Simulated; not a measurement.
System: KF (model cell, started as wurtzite), space group P6_3/mmc.

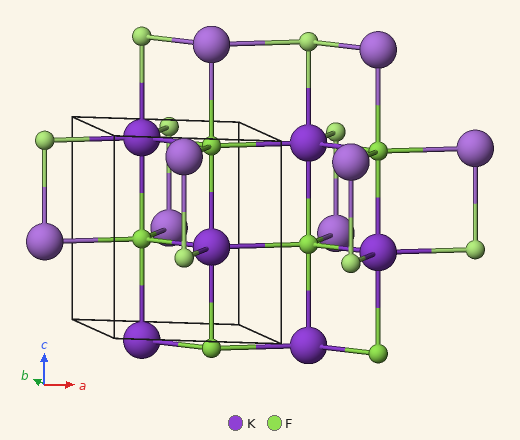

The structure (potassium purple, fluorine green). 2×1×1 cells are drawn. Some periodic images of atoms are drawn too.

```cif
data_structure
_symmetry_space_group_name_H-M 'P 1'
_symmetry_Int_Tables_number 1
_cell_length_a 4.4855
_cell_length_b 4.4855
_cell_length_c 5.2753
_cell_angle_alpha 90.000
_cell_angle_beta 90.000
_cell_angle_gamma 120.000
_cell_volume 91.92
loop_
_atom_site_label
_atom_site_type_symbol
_atom_site_fract_x
_atom_site_fract_y
_atom_site_fract_z
_atom_site_occupancy
K1 K 0.33333 0.66667 0.93751 1
K2 K 0.66667 0.33333 0.43751 1
F3 F 0.33333 0.66667 0.43749 1
F4 F 0.66667 0.33333 0.93749 1
```

Level of theory: DFT r2SCAN, scalar-relativistic, plane waves, PAW; PAW set soft_1. Run with cutoff 500 eV, 6×6×4 k-mesh, fixed occupations, PAW set soft 1. The relaxed cell left the space group of the starting entry, even within 0.1 Å, so it may not be the phase that the entry, or a measurement on it, describes. The starting cell was built on a prototype and not taken from a measurement, so the phase need not exist.

**Question.** Give the static dielectric tensor (ions relaxed, fixed cell) at this level of theory.

With one main axis (hexagonal system), two principal values must be equal and the third, along that axis, is free. Polar modes add to the electronic screening, so the static value lies above ε∞ (1.76 on average), here by 2.27. The principal values of the static dielectric tensor (ions relaxed, fixed cell) are 3.79, 3.79 and 4.49.

Static dielectric tensor (ions relaxed, fixed cell):

```
3.79 0.00 0.00
0.00 3.79 0.00
0.00 0.00 4.49
```

Measured cost: 1.7 min on 4 threads of Arm Neoverse V1, shared host (DFPT phonons, r2SCAN, KF, 4 atoms, k-mesh 6×6×4, cutoff 500 eV).

[Logs are printed without paths, hosts, clocks, repeated set-up lines and the standing remarks that a program may print on its own settings, such as how far it seeks lower states.]

[Hosts, paths, dates, database ids (printed as entryN), source tags and the programs' standing remarks are cut or masked in the printed files.]
